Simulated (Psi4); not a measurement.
BN₂H₅: energy and gradient calculation (part 1 of 2)

BN₂H₅, multiplicity 3, computed with TPSSh/6-311+G**, UKS (Psi4 1.11).

The geometry is that of the parent species in another charge or spin state. The geometry comes from this level: PBE0-D4/def2-TZVP.

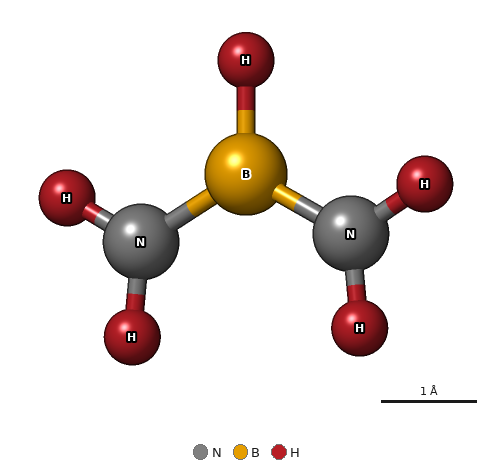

Figure 1. The structure (ball-and-stick view, seen at an oblique angle).

Input (bh5n2.dat)
```
memory 1.6 GB

molecule {
  0 3
  N     -0.971000     0.516500    -0.581100
  B      0.194200     0.386600     0.200500
  N      0.848200    -0.845200     0.401400
  H     -1.426800    -0.244500    -1.053400
  H     -1.423900     1.400900    -0.713700
  H      0.649700     1.368600     0.718000
  H      1.676700    -0.919800     0.960900
  H      0.545000    -1.720300     0.011600
  symmetry c1
  no_reorient
  no_com
}

set globals {
  basis 6-311+G**
  reference uks
  puream true
  e_convergence 1e-09
  d_convergence 1e-08
  scf_type pk
  dft_radial_points 99
  dft_spherical_points 590
  maxiter 100
}

energy_value, wavefunction = gradient("tpssh", return_wfn=True)
oeprop(wavefunction, "MAYER_INDICES", "MULLIKEN_CHARGES", "QUADRUPOLE")
```

Hardware: 1 thread of Intel Xeon (Granite Rapids), 12 GiB of memory available, shared host.

Launch command:
```bash
psi4 bh5n2.dat bh5n2.out -n 1
```

Log
```
Psi4 1.11 release

gradient() will perform analytic gradient computation.

   => Loading Basis Set <=

    Name: 6-311+G**
    Role: ORBITAL
    Keyword: BASIS

         ---------------------------------------------------------
                                   SCF
                              UKS Reference
                        1 Threads,   1525 MiB Core
         ---------------------------------------------------------

  ==> Geometry <==

    Molecular point group: c1
    Full point group: C1

    Geometry (in Angstrom), charge = 0, multiplicity = 3:

       Center              X                  Y                   Z               Mass
    ------------   -----------------  -----------------  -----------------  -----------------
         N           -0.971000000000     0.516500000000    -0.581100000000    14.003074004430
         B            0.194200000000     0.386600000000     0.200500000000    11.009305360000
         N            0.848200000000    -0.845200000000     0.401400000000    14.003074004430
         H           -1.426800000000    -0.244500000000    -1.053400000000     1.007825032230
         H           -1.423900000000     1.400900000000    -0.713700000000     1.007825032230
         H            0.649700000000     1.368600000000     0.718000000000     1.007825032230
         H            1.676700000000    -0.919800000000     0.960900000000     1.007825032230
         H            0.545000000000    -1.720300000000     0.011600000000     1.007825032230

  Running in c1 symmetry.

  Rotational constants: A =      1.77754  B =      0.30362  C =      0.25937 [cm^-1]
  Rotational constants: A =  53289.29498  B =   9102.36870  C =   7775.68272 [MHz]
  Nuclear repulsion =   68.852594815844668

  Charge       = 0
  Multiplicity = 3
  Electrons    = 24
  Nalpha       = 13
  Nbeta        = 11

  ==> Algorithm <==

  SCF Algorithm Type is PK.
  DIIS enabled.
  MOM disabled.
  Fractional occupation disabled.
  Guess Type is SAD.
  Energy threshold   = 1.00e-09
  Density threshold  = 1.00e-08
  Integral threshold = 1.00e-12

  ==> Primary Basis <==

  Basis Set: 6-311+G**
    Blend: 6-311+G**
    Number of shells: 50
    Number of basis functions: 96
    Number of Cartesian functions: 99
    Spherical Harmonics?: true
    Max angular momentum: 2

  ==> DFT Potential <==

   => LibXC <=

    Version 7.1.2

   => Composite Functional: TPSSH <=

    TPSSh Hyb-GGA Exchange-Correlation Functional

    Deriv               =              1
    GGA                 =           TRUE
    Meta                =           TRUE

    Exchange Hybrid     =           TRUE
    MP2 Hybrid          =          FALSE

   => Exchange Functionals <=

    0.9000   Tao, Perdew, Staroverov & Scuseria

   => Exact (HF) Exchange <=

    0.1000               HF

   => Correlation Functionals <=

    1.0000   Tao, Perdew, Staroverov & Scuseria

   => LibXC Density Thresholds  <==

    XC_HYB_MGGA_XC_TPSSH:  1.00E-15

   => Molecular Quadrature <=

    Radial Scheme          =       TREUTLER
    Pruning Scheme         =           NONE
    Nuclear Scheme         =       TREUTLER

    Blocking Scheme        =         OCTREE
    BS radius alpha        =              1
    Pruning alpha          =              1
    Radial Points          =             99
    Spherical Points       =            590
    Total Points           =         447553
    Total Blocks           =           3179
    Max Points             =            256
    Max Functions          =             96
    Weights Tolerance      =       1.00E-15

  ==> Integral Setup <==

  Using in-core PK algorithm.
   Calculation information:
      Number of atoms:                   8
      Number of AO shells:              50
      Number of primitives:             87
      Number of atomic orbitals:        99
      Number of basis functions:        96

      Integral cutoff                 1.00e-12
      Number of threads:                 1

  Performing in-core PK
  Using 21682992 doubles for integral storage.
  We computed 778211 shell quartets total.
  Whereas there are 813450 unique shell quartets.

  ==> DiskJK: Disk-Based J/K Matrices <==

    J tasked:                  Yes
    K tasked:                  Yes
    wK tasked:                  No
    Memory [MiB]:              648
    Schwarz Cutoff:          1E-12

  Cached 16.7% of DFT collocation blocks in 0.429 [GiB].

  Minimum eigenvalue in the overlap matrix is 1.2165105054E-03.
  Reciprocal condition number of the overlap matrix is 1.5136459429E-04.
    Using symmetric orthogonalization.

  ==> Pre-Iterations <==

  SCF Guess: Superposition of Atomic Densities via on-the-fly atomic UHF (no occupation information).

   -------------------------
    Irrep   Nso     Nmo
   -------------------------
     A         96      96
   -------------------------
    Total      96      96
   -------------------------

  ==> Iterations <==

                        Total Energy        Delta E     RMS |[F,P]|

   @UKS iter SAD:  -136.75573334331204   -1.36756e+02   0.00000e+00
   @UKS iter   1:  -136.79103129477576   -3.52980e-02   1.03634e-02 DIIS/ADIIS
   @UKS iter   2:  -136.05491115255222    7.36120e-01   1.56752e-02 DIIS/ADIIS
   @UKS iter   3:  -137.27636765642944   -1.22146e+00   1.44797e-03 DIIS/ADIIS
   @UKS iter   4:  -137.28534743279300   -8.97978e-03   1.05780e-03 DIIS/ADIIS
   @UKS iter   5:  -137.29022326330971   -4.87583e-03   1.78649e-04 DIIS/ADIIS
   @UKS iter   6:  -137.29049446060256   -2.71197e-04   9.80244e-05 DIIS
   @UKS iter   7:  -137.29045697030375    3.74903e-05   1.37289e-04 DIIS/ADIIS
   @UKS iter   8:  -137.29056329655492   -1.06326e-04   1.69970e-05 DIIS
   @UKS iter   9:  -137.29056552685950   -2.23030e-06   5.01198e-06 DIIS
   @UKS iter  10:  -137.29056571106025   -1.84201e-07   9.32716e-07 DIIS
   @UKS iter  11:  -137.29056571948234   -8.42209e-09   2.07159e-07 DIIS
   @UKS iter  12:  -137.29056571999172   -5.09374e-10   2.60068e-08 DIIS
   @UKS iter  13:  -137.29056572000007   -8.35598e-12   1.11192e-08 DIIS
   @UKS iter  14:  -137.29056572000118   -1.10845e-12   3.61986e-09 DIIS
  Energy and wave function converged.

  ==> Post-Iterations <==

   Electrons on quadrature grid:
      Nalpha   =   12.9999992365 ; deviation = -7.635e-07
      Nbeta    =   11.0000000486 ; deviation = 4.863e-08
      Ntotal   =   23.9999992851 ; deviation = -7.149e-07

   @Spin Contamination Metric:   2.268444768E-02
   @S^2 Expected:                2.000000000E+00
   @S^2 Observed:                2.022684448E+00
   @S   Expected:                1.000000000E+00
   @S   Observed:                1.000000000E+00

    Orbital Energies [Eh]
    ---------------------

    Alpha Occupied:

       1A    -14.358443     2A    -14.358426     3A     -6.758070
       4A     -0.967475     5A     -0.940492     6A     -0.608292
       7A     -0.589440     8A     -0.568169     9A     -0.517329
      10A     -0.427921    11A     -0.394599    12A     -0.373480
      13A     -0.068774

    Alpha Virtual:

      14A     -0.033349    15A     -0.029899    16A     -0.010553
      17A      0.009776    18A      0.044715    19A      0.047545
      20A      0.069898    21A      0.091951    22A      0.095662
      23A      0.096007    24A      0.107229    25A      0.117888
      26A      0.119851    27A      0.157883    28A      0.170124
      29A      0.195915    30A      0.205855    31A      0.294842
      32A      0.316682    33A      0.355918    34A      0.388483
      35A      0.426584    36A      0.452141    37A      0.486756
      38A      0.494832    39A      0.530843    40A      0.573847
      41A      0.612560    42A      0.671986    43A      0.700282
      44A      0.726844    45A      0.730020    46A      0.758838
      47A      0.798064    48A      0.816968    49A      0.863600
      50A      0.976732    51A      0.997458    52A      1.110169
      53A      1.117650    54A      1.140433    55A      1.278777
      56A      1.364780    57A      1.512593    58A      1.544045
      59A      1.559795    60A      1.610733    61A      1.649274
      62A      1.663608    63A      1.717050    64A      1.786086
      65A      1.861669    66A      1.941315    67A      1.987890
      68A      2.035101    69A      2.112235    70A      2.146879
      71A      2.250790    72A      2.254398    73A      2.417966
      74A      2.419061    75A      2.422991    76A      2.466892
      77A      2.495397    78A      2.646918    79A      2.711779
      80A      2.739223    81A      2.765545    82A      2.795930
      83A      2.819827    84A      2.978001    85A      2.983999
      86A      3.081711    87A      3.393735    88A      3.711374
      89A      3.719462    90A      4.472893    91A      4.694286
      92A      4.729333    93A      4.735015    94A     14.721977
      95A     35.627731    96A     35.666159

    Beta Occupied:

       1A    -14.344087     2A    -14.344077     3A     -6.760161
       4A     -0.937170     5A     -0.906823     6A     -0.601214
       7A     -0.580086     8A     -0.557475     9A     -0.506830
      10A     -0.391844    11A     -0.357992

    Beta Virtual:

      12A     -0.257214    13A     -0.036334    14A     -0.017150
      15A     -0.011306    16A     -0.000818    17A      0.020427
      18A      0.055386    19A      0.060740    20A      0.085762
      21A      0.103621    22A      0.107674    23A      0.107780
      24A      0.125129    25A      0.125420    26A      0.137591
      27A      0.163430    28A      0.176110    29A      0.200307
      30A      0.216395    31A      0.298032    32A      0.328336
      33A      0.348565    34A      0.389355    35A      0.428606
      36A      0.460120    37A      0.495430    38A      0.506808
      39A      0.543025    40A      0.588768    41A      0.614557
      42A      0.682503    43A      0.743473    44A      0.746451
      45A      0.749147    46A      0.780273    47A      0.809143
      48A      0.831470    49A      0.879280    50A      0.997521
      51A      1.010619    52A      1.135047    53A      1.140570
      54A      1.141518    55A      1.284344    56A      1.373789
      57A      1.524755    58A      1.556129    59A      1.572686
      60A      1.627828    61A      1.665405    62A      1.666026
      63A      1.731142    64A      1.793426    65A      1.860451
      66A      1.954449    67A      2.017634    68A      2.053447
      69A      2.123865    70A      2.160719    71A      2.294098
      72A      2.296317    73A      2.443208    74A      2.461337
      75A      2.467224    76A      2.488543    77A      2.511926
      78A      2.651107    79A      2.725295    80A      2.751134
      81A      2.788204    82A      2.820169    83A      2.837758
      84A      3.007722    85A      3.018337    86A      3.115942
      87A      3.429154    88A      3.769205    89A      3.777038
      90A      4.499495    91A      4.737846    92A      4.764971
      93A      4.770355    94A     14.719923    95A     35.647036
      96A     35.685493

    Final Occupation by Irrep:
              A
    DOCC [    11 ]
    SOCC [     2 ]
    NA   [    13 ]
    NB   [    11 ]

  @UKS Final Energy:  -137.29056572000118

   => Energetics <=

    Nuclear Repulsion Energy =             68.8525948158446681
    One-Electron Energy =                -318.8611590562816218
    Two-Electron Energy =                 130.5144395126092434
    DFT Exchange-Correlation Energy =     -17.7964409921734763
    Empirical Dispersion Energy =           0.0000000000000000
    VV10 Nonlocal Energy =                  0.0000000000000000
    Total Energy =                       -137.2905657200011831

  UHF NO Occupations:
  HONO-2 :   11  A 1.9896691
  HONO-1 :   12  A 1.0000000
  HONO-0 :   13  A 1.0000000
  LUNO+0 :   14  A 0.0103309
  LUNO+1 :   15  A 0.0004037
  LUNO+2 :   16  A 0.0003584
  LUNO+3 :   17  A 0.0001174

Computation Completed

Properties will be evaluated at   0.000000,   0.000000,   0.000000 [a0]

Properties computed using the SCF density matrix

 Multipole Moments:
```

The Psi4 run behind this (8 atoms in its input) took 97 s (wall time) on one thread of Intel Xeon 6975P-C (Granite Rapids). The machine was shared with other jobs, which can slow a run.
